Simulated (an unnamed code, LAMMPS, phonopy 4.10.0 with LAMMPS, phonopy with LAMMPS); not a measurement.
# CuSi3 (Fm-3m): what fitted potentials make of the phonons, part 2 of 3

How near do fitted potentials come to DFT for the vibrations of CuSi3 (Fm-3m)?

unnamed code; DFT PBEsol, scalar-relativistic, plane waves, PAW (first level; the others are named where they enter).

So far. Step 4 (Tight relaxation): The pressure is down to 0.003 GPa, small enough for phonons. Step 5 (Reference phonons by linear response): The lowest mode on the 2×2×2 mesh, acoustic ones at Γ apart, is imaginary, 105i cm⁻¹.

The structure was built from a prototype and need not be the compound's stable phase.

### Step 6. Relaxing the cell, LAMMPS MEAM (Jelinek, AlSiMgCuFe)

A level has its own equilibrium cell, which is sought here. A fitted potential has no electrons, so forces cost next to nothing and the supercell can be larger; its curvature is only as good as its fit.

This step: MEAM (Jelinek, AlSiMgCuFe) interatomic potential (LAMMPS 22 Jul 2025).

File relax.py:

```python
import os
import numpy as np
from ase.io import read, write
from ase.calculators.lammpslib import LAMMPSlib
from ase.constraints import FixSymmetry
from ase.optimize import BFGS
from ase.filters import FrechetCellFilter

def calculator(label):
    return LAMMPSlib(lmpcmds=['pair_style meam', 'pair_coeff * * library.meam AlS SiS MgS CuS FeS AlSiMgCuFe.meam CuS SiS'],
                     atom_types={'Cu': 1, 'Si': 2}, lammps_header=['units metal', 'atom_style atomic', 'atom_modify map array sort 0 0'], log_file=label + '.lammps', keep_alive=True)

atoms = read('POSCAR')
atoms.set_constraint(FixSymmetry(atoms, symprec=1e-3))
atoms.calc = calculator('relax')
opt = BFGS(FrechetCellFilter(atoms), trajectory='relax.traj')
if not opt.run(fmax=0.002, steps=80):
    raise RuntimeError('relaxation not converged')
print('cell', atoms.cell.cellpar().round(4), 'volume per atom', round(atoms.get_volume() / len(atoms), 4))
```

File POSCAR:

```
Cu Si
 1.0000000000000000
    -3.0118475999813819   -0.0000000000000000    3.0118475999813819
     0.0000000000000000    3.0118475999813819    3.0118475999813819
    -3.0118475999813819    3.0118475999813819   -0.0000000000000000
 Cu  Si 
   1   3
Direct
 -0.0000000000000000  0.0000000000000000 -0.0000000000000000
  0.4999999999999999  0.4999999999999999  0.4999999999999998
  0.7500000000000001  0.7500000000000001  0.7499999999999997
  0.2500000000000000  0.2500000000000000  0.2499999999999999
```

Command:

```sh
$ python relax.py
```

The program printed:

```text
[clock times left out]
Step          Energy          fmax
BFGS:    0      -16.195367        1.391262
BFGS:    1      -16.270618        1.134437
BFGS:    2      -16.430745        0.111059
BFGS:    3      -16.432477        0.010461
BFGS:    4      -16.432493        0.000113
cell [ 4.3871  4.3871  4.3871 60.     60.     60.    ] volume per atom 14.9267
```

Step by step:

```tsv
step	energy less that of the first step (eV)	volume (Å³)
1	0.0000	54.64
2	-0.0753	55.46
3	-0.2354	59.24
4	-0.2371	59.66
5	-0.2371	59.71
```

```tsv
conventional cell, symmetrised	before	after	change
a (Å)	6.024	6.204	+3.0 %
b (Å)	6.024	6.204	+3.0 %
c (Å)	6.024	6.204	+3.0 %
volume (Å³/atom)	13.66	14.93	+9.3 %
```

The relaxed structure:

```
Cu Si
1.0
    -3.10216    0.00000    3.10216
     0.00000    3.10216    3.10216
    -3.10216    3.10216    0.00000
Cu Si
1 3
Direct
  0.00000 0.00000 0.00000
  0.50000 0.50000 0.50000
  0.75000 0.75000 0.75000
  0.25000 0.25000 0.25000
```

Numbers from this step:

```yaml
volume_per_atom: 14.93 Å³
```

Its volume is 9.3 % above that of the first level.

### Step 7. Forces on displaced supercells, LAMMPS MEAM (Jelinek, AlSiMgCuFe) (own cell)

Moving one atom of a 3×3×3 supercell by 0.03 Å and reading all forces gives a row of force constants; symmetry keeps the number of cells small.

File forces.py:

```python
import os
import numpy as np
from ase.io import read, write
from ase.calculators.lammpslib import LAMMPSlib
from glob import glob

def calculator(label):
    return LAMMPSlib(lmpcmds=['pair_style meam', 'pair_coeff * * library.meam AlS SiS MgS CuS FeS AlSiMgCuFe.meam CuS SiS'],
                     atom_types={'Cu': 1, 'Si': 2}, lammps_header=['units metal', 'atom_style atomic', 'atom_modify map array sort 0 0'], log_file=label + '.lammps', keep_alive=True)

forces = []
for name in sorted(glob('POSCAR-*')):
    atoms = read(name, format='vasp')
    atoms.calc = calculator(name.replace('POSCAR', 'disp'))
    forces.append(atoms.get_forces())
    print(name, 'energy', round(atoms.get_potential_energy(), 6), 'eV  largest force', round(float(abs(forces[-1]).max()), 5), 'eV/A', flush=True)
np.save('forces.npy', np.array(forces))
```

File POSCAR:

```
Cu Si
 1.0000000000000000
    -3.1021641000000013    0.0000000000000000    3.1021641000000009
     0.0000000000000000    3.1021641000000009    3.1021641000000018
    -3.1021641000000013    3.1021641000000000    0.0000000000000000
 Cu  Si 
   1   3
Direct
 -0.0000000000000000  0.0000000000000000  0.0000000000000000
  0.5000000000000000  0.4999999999999999  0.4999999999999999
  0.7500000000000001  0.7500000000000000  0.7499999999999999
  0.2500000000000000  0.2500000000000000  0.2500000000000000
```

File displace.py:

```python
import phonopy
from phonopy.interface.calculator import read_crystal_structure, write_supercells_with_displacements

cell, info = read_crystal_structure('POSCAR', interface_mode='vasp')
ph = phonopy.Phonopy(cell, supercell_matrix=[3, 3, 3], primitive_matrix='P')
ph.generate_displacements(distance=0.03)
write_supercells_with_displacements('vasp', ph.supercell, ph.supercells_with_displacements)
ph.save('phonopy_disp.yaml')
print(len(ph.supercells_with_displacements), 'displaced supercells of', len(ph.supercell), 'atoms')
```

Command:

```sh
$ python displace.py
$ python forces.py
```

The program printed:

```text
POSCAR-001 energy -443.675923 eV  largest force 0.06537 eV/A
POSCAR-002 energy -443.67239 eV  largest force 0.23217 eV/A
POSCAR-003 energy -443.673842 eV  largest force 0.16285 eV/A
```

The largest force components lie between 0.065 and 0.23 eV/Å.

### Step 8. Force constants by phonopy, LAMMPS MEAM (Jelinek, AlSiMgCuFe) (own cell)

Forces over shifts give the constants, symmetry fills in the rest, and the drift of the forces is removed so that the acoustic modes vanish at Γ. Only wavevectors that fit the supercell are exact.

File phonons.py:

```python
import numpy as np
import phonopy

ph = phonopy.load('phonopy_disp.yaml', produce_fc=False, is_nac=False)
f = np.load('forces.npy')
ph.forces = f - f.mean(axis=1, keepdims=True)
ph.produce_force_constants()
ph.symmetrize_force_constants()
ph.run_mesh([3, 3, 3], is_gamma_center=True)
for q, w, x in zip(ph.mesh.qpoints, ph.mesh.weights, ph.mesh.frequencies):
    print('q', np.round(q, 4), 'weight', w, 'THz', np.round(x, 3))
ph.run_mesh([15, 15, 15], is_gamma_center=True)
ph.run_thermal_properties(temperatures=[100, 300], cutoff_frequency=0.05)
for t, F, S, C in zip(*ph.thermal_properties.thermal_properties):
    print(f'T {t:.0f} K  F {F:.3f} kJ/mol  S {S:.3f} J/K/mol  Cv {C:.3f} J/K/mol')
```

Command:

```sh
$ python phonons.py
```

The program printed:

```text
q [0. 0. 0.] weight 1 THz [-0.    -0.     0.     3.561  3.561  3.561 10.407 10.407 10.407 12.557
 12.557 12.557]
q [0.3333 0.     0.    ] weight 8 THz [ 2.419  2.419  3.435  3.667  3.667  4.712  7.785  9.275  9.275 11.211
 12.642 12.642]
q [0.3333 0.3333 0.    ] weight 6 THz [ 2.71   2.71   2.99   3.499  3.499  6.626  7.156  8.345  8.345 10.778
 12.716 12.716]
q [-0.3333  0.3333  0.    ] weight 12 THz [ 1.919  2.97   3.289  3.717  4.213  4.78   6.085  8.504  8.645 11.136
 12.197 12.612]
T 100 K  F 14.930 kJ/mol  S 36.150 J/K/mol  Cv 50.291 J/K/mol
T 300 K  F -0.912 kJ/mol  S 115.040 J/K/mol  Cv 88.587 J/K/mol
```

Worked out from the results:

- share of modes beyond 3i cm⁻¹ on the dense interpolated mesh: 0
- mean frequency: 226.5 cm⁻¹
- Debye temperature (second moment): 481 K
- logarithmic mean frequency: 190 cm⁻¹
- lowest frequency on the path: 0 cm⁻¹
- highest optical zone-centre mode (no LO-TO term): 418.9 cm⁻¹
- lowest optical zone-centre mode: 118.8 cm⁻¹
- lowest mode on the q mesh (acoustic ones at the zone centre apart): 64.01 cm⁻¹
- zero-point energy per atom: 42.11 meV
- heat capacity at 300 K: 22.15 J/(mol atoms K)
- vibrational entropy at 300 K: 28.77 J/(mol atoms K)

No LO-TO term; unit eigenvectors of the mass-weighted matrix. Modes at Γ, with each element's share of the kinetic energy:

```tsv
mode	frequency (cm⁻¹)	symmetry	Cu %	Si %
1	0.0	T1u	43	57
2	0.0	T1u	43	57
3	0.0	T1u	43	57
4	118.8	T1u	56	44
5	118.8	T1u	56	44
6	118.8	T1u	56	44
7	347.1	T2g	0	100
8	347.1	T2g	0	100
9	347.1	T2g	0	100
10	418.8	T1u	1	99
11	418.8	T1u	1	99
12	418.8	T1u	1	99
```

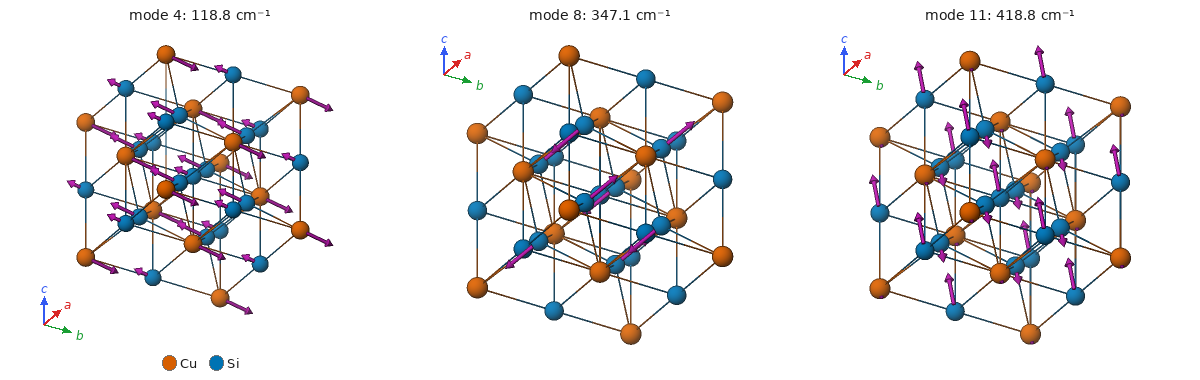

Displacement patterns of modes 4, 8 and 11 at Γ; arrows are exaggerated. Some periodic images of atoms are drawn too.

Frequencies (cm⁻¹) at each irreducible wavevector; negative means imaginary. Frequencies by wavevector:

```tsv
q (fractions)	star	mode 1	mode 2	mode 3	mode 4	mode 10	mode 11	mode 12
0 0 0	1	0	0	0	118.8	418.9	418.9	418.9
0.3333 0 0	8	80.7	80.7	114.6	122.3	373.9	421.7	421.7
0.3333 0.3333 0	6	90.4	90.4	99.72	116.7	359.5	424.2	424.2
-0.3333 0.3333 0	12	64.01	99.06	109.7	124	371.4	406.8	420.7
```

Phonopy, no LO-TO term. The phonon branches at the labelled points (cm⁻¹):

```tsv
point	branch 1	branch 2	branch 3	branch 4	branch 9	branch 10	branch 11	branch 12
Γ	0	0	0	119	347	419	419	419
X	23	23	86	126	303	315	421	421
U	55	97	114	124	291	356	413	421
jump to K	55	97	114	124	291	356	413	421
Γ	0	0	0	119	347	419	419	419
L	106	106	107	107	300	349	421	421
W	104	108	108	122	286	385	385	430
X	23	23	86	126	303	315	421	421
```

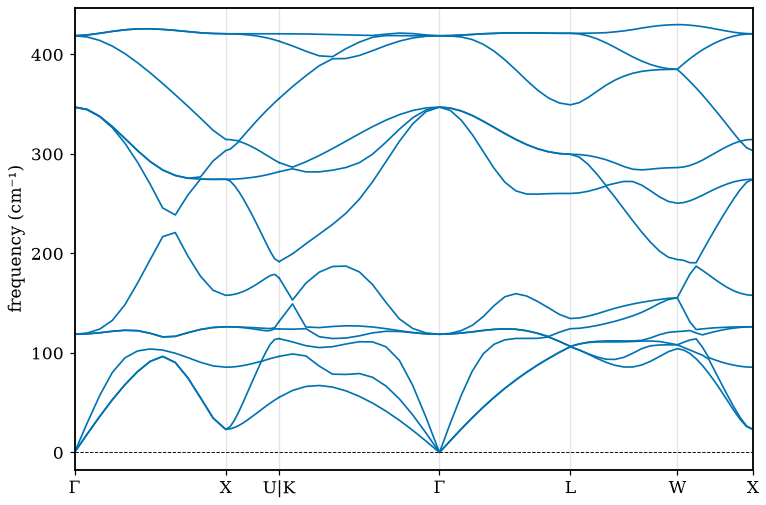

Phonon branches along the path.

The phonon density of states has structure finer than the step of the table below, so its rows give means over 25 cm⁻¹, whole bins alone (the curve runs from -10 to 452 cm⁻¹). Peaks (cm⁻¹: height): Cu 118.0: 0.0982; Si 83.1: 0.0408, 123.8: 0.0399, 286.6: 0.0696, 423.3: 0.126.

Phonopy on the run's constants, 15x15x15 mesh, Gaussian sigma 3.3 cm-1. Table of phonon density of states by wavenumber; means over each step; values in 1/cm⁻¹/cell:

```tsv
wavenumber (cm⁻¹)	Cu	Si
25	4.3e-4	8.1e-4
50	0.00287	0.00594
75	0.0140	0.0287
100	0.0398	0.0248
125	0.0578	0.0237
150	0.00225	0.0119
175	0.00151	0.0172
200	4.6e-4	0.0131
225	1.8e-4	0.0122
250	1.3e-4	0.0163
275	2.2e-4	0.0404
300	8.6e-5	0.0360
325	2.7e-5	0.00951
350	6.3e-5	0.00804
375	8.7e-5	0.0236
400	8.9e-5	0.0269
425	1.7e-4	0.0609
```

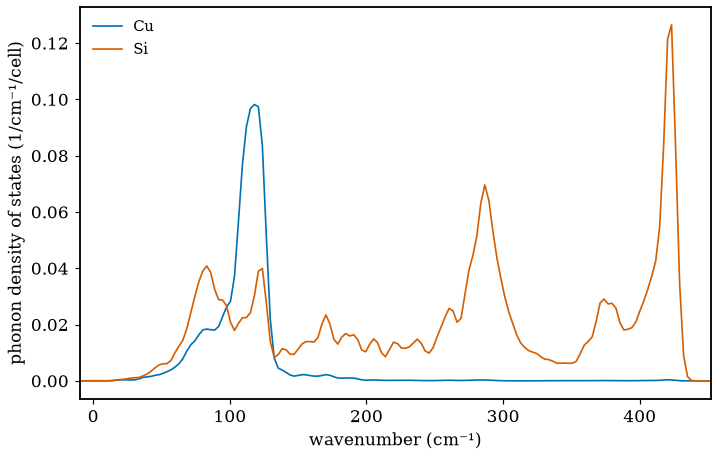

Phonon density of states, plotted against wavenumber.

Harmonic thermodynamic functions per atom, summed by phonopy over a mesh off the zone centre; melting is ignored. Thermodynamic functions:

```tsv
T (K)	F_vib (meV/atom)	S (J/mol-atom/K)	C_V (J/mol-atom/K)
0	42.11	0	0
50	41.72	2.729	5.912
100	38.68	9.043	12.57
200	23.24	20.27	19.52
300	-2.38	28.77	22.15
400	-35.72	35.31	23.28
500	-75.14	40.58	23.85
600	-119.5	44.95	24.17
700	-168.1	48.7	24.37
800	-220.3	51.96	24.5
900	-275.7	54.85	24.59
1000	-333.9	57.45	24.66
```

The highest optical mode at Γ goes from 208 cm⁻¹ in the first level to 419 cm⁻¹, in a cell 9.3 % larger.

### Step 9. Side by side: unnamed-code PBEsol and LAMMPS MEAM (Jelinek, AlSiMgCuFe) (own cell)

Both runs label their modes, so like is set beside like.

Worked out from the results:

```
root-mean-square difference             : 161.5 cm⁻¹
largest difference                      : 211.1 cm⁻¹
root-mean-square difference on the path : 131.6 cm⁻¹
largest difference on the path          : 210.8 cm⁻¹
```

Optical modes, paired by symmetry label. Frequencies side by side, by row:

```tsv
q (reciprocal lattice)	mode	unnamed-code PBEsol (cm⁻¹)	LAMMPS MEAM (Jelinek, AlSiMgCuFe) (own cell) (cm⁻¹)
0 0 0	4	133	118.8
0 0 0	5	133	118.8
0 0 0	6	133	118.8
0 0 0	7	164.2	347.1
0 0 0	8	164.2	347.1
0 0 0	9	164.2	347.1
0 0 0	10	207.7	418.8
0 0 0	11	207.7	418.8
0 0 0	12	207.7	418.8
```

Lines: unnamed-code PBEsol. Phonon branches along the path, in cm⁻¹:

```tsv
point	branch 1	branch 2	branch 3	branch 4	branch 9	branch 10	branch 11	branch 12
Γ	0	0	0	133	164	208	208	208
X	-105	-105	56	95	141	232	248	248
U	-94	-76	-30	64	196	206	246	251
K	-94	-76	-30	64	196	206	246	251
Γ	0	0	0	133	164	208	208	208
L	-82	-56	-56	22	179	224	227	227
W	-69	-69	-60	70	211	219	219	261
X	-105	-105	56	95	141	232	248	248
```

The same for LAMMPS MEAM (Jelinek, AlSiMgCuFe) (own cell):

(Unchanged from step 8.)

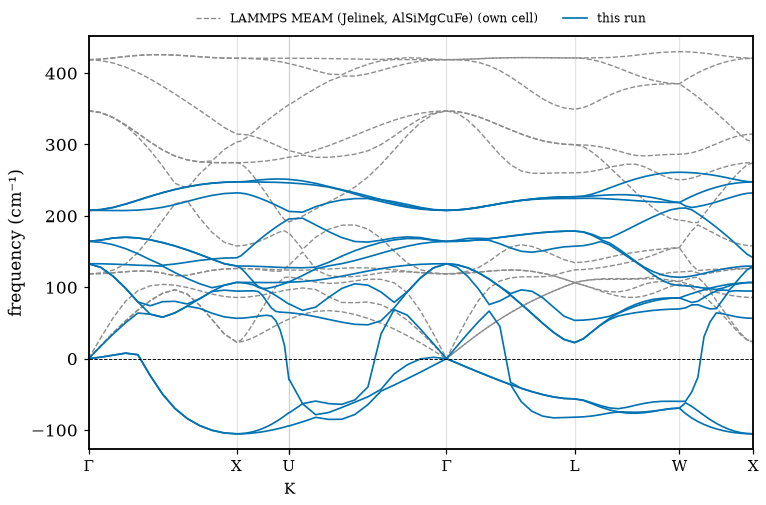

Phonon branches along the path; dashed: LAMMPS MEAM (Jelinek, AlSiMgCuFe) (own cell).

Differences on the mesh leave out the acoustic modes at Γ and count each listed wavevector once.

The two meshes share Γ alone, where the optical modes differ by 211.1 cm⁻¹ at most.

### Step 10. Quasi-harmonic step, LAMMPS MEAM (Jelinek, AlSiMgCuFe) (own cell)

Phonon frequencies change with the volume, most of them softening as the cell grows, which shifts the minimum of the free energy with temperature; eight volumes from 97 to 107.5 % of the relaxed one are tried.

File qha.py:

```python
import os
import numpy as np
from ase.io import read, write
from ase.calculators.lammpslib import LAMMPSlib
import json
from ase import Atoms
from ase.constraints import FixSymmetry
from ase.filters import FrechetCellFilter
from ase.optimize import BFGS
from phonopy import Phonopy, PhonopyQHA
from phonopy.structure.atoms import PhonopyAtoms

def calculator(label):
    return LAMMPSlib(lmpcmds=['pair_style meam', 'pair_coeff * * library.meam AlS SiS MgS CuS FeS AlSiMgCuFe.meam CuS SiS'],
                     atom_types={'Cu': 1, 'Si': 2}, lammps_header=['units metal', 'atom_style atomic', 'atom_modify map array sort 0 0'], log_file=label + '.lammps', keep_alive=True)

def forces_on(cells, stem):
    out = []
    for i, c in enumerate(cells):
        if c is None:
            out.append(np.zeros((natoms, 3)))
            continue
        atoms = Atoms(c.symbols, cell=c.cell, scaled_positions=c.scaled_positions, pbc=True)
        atoms.calc = calculator(stem)
        f = atoms.get_forces()
        out.append(f - f.mean(axis=0))
    return np.array(out)

S = [3, 3, 3]
start = read('POSCAR')
n, natoms = len(start), len(start) * 27
temperatures = np.arange(0, 1011, 10.0)
volumes, energies, F, entropy, cv, top = [], [], [], [], [], []
for x in [0.97, 0.985, 1.0, 1.015, 1.03, 1.045, 1.06, 1.075]:
    atoms = start.repeat(S)
    atoms.set_cell(atoms.cell * x ** (1 / 3), scale_atoms=True)
    atoms.calc = calculator('static')
    energy = atoms.get_potential_energy()
    cell = atoms.cell[:] / np.array(S)[:, None]
    unit = PhonopyAtoms(symbols=start.get_chemical_symbols(), cell=cell, positions=atoms.positions[:n])
    ph = Phonopy(unit, supercell_matrix=S, primitive_matrix='P', symprec=1e-4)
    ph.generate_displacements(distance=0.02)
    ph.forces = forces_on(ph.supercells_with_displacements, 'disp')
    ph.produce_force_constants()
    ph.symmetrize_force_constants()
    ph.run_mesh([14, 14, 14])
    low, high = ph.mesh.frequencies.min(), ph.mesh.frequencies.max()
    print(f'V/V0 {x:.3f}  E {energy / 27:.6f} eV  lowest {low:.3f} THz  highest {high:.3f} THz', flush=True)
    if low < -0.05:
        continue
    ph.run_thermal_properties(temperatures=temperatures)
    d = ph.get_thermal_properties_dict()
    volumes.append(atoms.get_volume() / 27)
    energies.append(energy / 27)
    F.append(d['free_energy'])
    entropy.append(d['entropy'])
    cv.append(d['heat_capacity'])
    top.append(high)
if len(volumes) < 5:
    raise RuntimeError('too few stable volumes for a fit')
qha = PhonopyQHA(volumes=volumes, electronic_energies=energies, temperatures=temperatures, free_energy=np.array(F).T,
                 cv=np.array(cv).T, entropy=np.array(entropy).T, eos='vinet', t_max=1000)
print('static bulk modulus', round(qha.bulk_modulus * 160.2177, 2), 'GPa')
rows = list(zip(temperatures, qha.volume_temperature, qha.thermal_expansion, qha.bulk_modulus_temperature, qha.heat_capacity_P_numerical, qha.gruneisen_temperature))
for t, v, a, b, cp, g in rows[::10]:
    print(f'T {t:5.0f} K  V {v:9.4f} A^3  alpha_V {a * 1e6:8.3f} 1e-6/K  B {b:8.2f} GPa  Cp {cp:8.3f} J/K/mol  gamma {g:7.3f}')
json.dump(dict(rows=np.array(rows).tolist(), volumes=volumes, energies=energies, top=top, b0=qha.bulk_modulus * 160.2177), open('qha.json', 'w'))
```

POSCAR is that of step 7.

Command:

```sh
$ python qha.py
```

The program printed:

```text
V/V0 0.970  E -16.405931 eV  lowest -0.829 THz  highest 13.967 THz
V/V0 0.985  E -16.426041 eV  lowest 0.317 THz  highest 13.413 THz
V/V0 1.000  E -16.432493 eV  lowest 0.310 THz  highest 12.871 THz
V/V0 1.015  E -16.426417 eV  lowest 0.303 THz  highest 12.340 THz
V/V0 1.030  E -16.408854 eV  lowest 0.296 THz  highest 11.819 THz
V/V0 1.045  E -16.380766 eV  lowest 0.290 THz  highest 11.308 THz
V/V0 1.060  E -16.343036 eV  lowest 0.283 THz  highest 10.805 THz
V/V0 1.075  E -16.296482 eV  lowest 0.277 THz  highest 10.309 THz
static bulk modulus 149.31 GPa
T     0 K  V   60.1611 A^3  alpha_V    0.000 1e-6/K  B   144.85 GPa  Cp    0.000 J/K/mol  gamma   0.000
T   100 K  V   60.2049 A^3  alpha_V   18.433 1e-6/K  B   142.89 GPa  Cp   51.153 J/K/mol  gamma   1.873
T   200 K  V   60.3674 A^3  alpha_V   33.601 1e-6/K  B   138.28 GPa  Cp   80.112 J/K/mol  gamma   2.139
T   300 K  V   60.5960 A^3  alpha_V   41.285 1e-6/K  B   132.82 GPa  Cp   91.803 J/K/mol  gamma   2.240
T   400 K  V   60.8634 A^3  alpha_V   46.578 1e-6/K  B   126.91 GPa  Cp   97.752 J/K/mol  gamma   2.312
T   500 K  V   61.1622 A^3  alpha_V   51.373 1e-6/K  B   120.60 GPa  Cp  101.760 J/K/mol  gamma   2.380
T   600 K  V   61.4925 A^3  alpha_V   56.448 1e-6/K  B   113.85 GPa  Cp  105.185 J/K/mol  gamma   2.450
T   700 K  V   61.8582 A^3  alpha_V   62.287 1e-6/K  B   106.66 GPa  Cp  108.660 J/K/mol  gamma   2.529
T   800 K  V   62.2659 A^3  alpha_V   69.369 1e-6/K  B    98.96 GPa  Cp  112.648 J/K/mol  gamma   2.617
T   900 K  V   62.7262 A^3  alpha_V   78.316 1e-6/K  B    90.70 GPa  Cp  117.617 J/K/mol  gamma   2.718
T  1000 K  V   63.2547 A^3  alpha_V   90.078 1e-6/K  B    81.82 GPa  Cp  124.242 J/K/mol  gamma   2.837
```

Worked out from the results:

```
volume expansion coefficient at 300 K      : 41.29 1e-6/K
thermodynamic Grüneisen parameter at 300 K : 2.24
bulk modulus at 300 K                      : 132.8 GPa
static bulk modulus                        : 149.3 GPa
```

Volumes computed:

```tsv
volume (Å³/atom)	static energy less the lowest (meV/atom)	highest mode on the 14³ mesh (cm⁻¹)
14.7	1.61	447.4
14.93	0	429.3
15.15	1.52	411.6
15.37	5.91	394.2
15.6	12.93	377.2
15.82	22.36	360.4
16.05	34	343.9
```

Quasi-harmonic results:

```tsv
T (K)	volume (Å³/atom)	alpha_V (1e-6/K)	B (GPa)	C_P (J/mol-atom/K)	Grueneisen parameter
0	15.04	0	144.8	0	–
100	15.05	18.43	142.9	12.79	1.873
200	15.09	33.6	138.3	20.03	2.139
300	15.15	41.29	132.8	22.95	2.24
400	15.22	46.58	126.9	24.44	2.312
500	15.29	51.37	120.6	25.44	2.38
600	15.37	56.45	113.8	26.3	2.45
700	15.46	62.29	106.7	27.16	2.529
800	15.57	69.37	98.96	28.16	2.617
900	15.68	78.32	90.7	29.4	2.718
1000	15.81	90.08	81.82	31.06	2.837
```

Quasi-harmonic, Vinet fit. Volume expansion coefficient against temperature:

```tsv
temperature (K)	volume expansion coefficient (1e-6/K)
0	0
50	6.67
100	18.4
150	27.4
200	33.6
250	38.0
300	41.3
350	44.1
400	46.6
450	49.0
500	51.4
550	53.8
600	56.4
650	59.2
700	62.3
750	65.6
800	69.4
850	73.6
900	78.3
950	83.8
1000	90.1
```

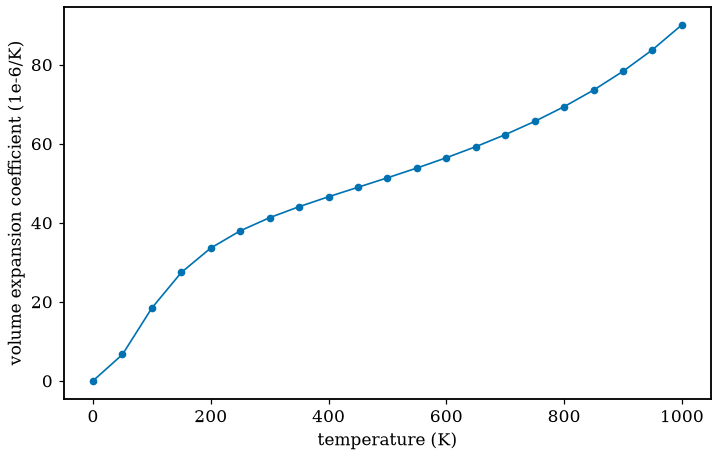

Volume expansion coefficient, plotted against temperature.

At 300 K the volume expansion is 41.29 × 10⁻⁶ K⁻¹, with a Grüneisen parameter of 2.2; zero-point motion and heat have moved the bulk modulus from 149.3 to 132.8 GPa. 1 volume with imaginary modes stayed out of the fit. A bulk modulus that falls by more than a third marks the end of what the quasi-harmonic picture can hold.

(Part 2 of 3 ends here.)

[Host names and launcher messages were left out of these logs when they were recorded.]

[Logs are printed without paths, hosts, clocks, repeated set-up lines and the standing remarks that a program may print on its own settings, such as how far it seeks lower states.]

[Hosts, paths, dates, database ids (printed as entryN), source tags and the programs' standing remarks are cut or masked in the printed files.]
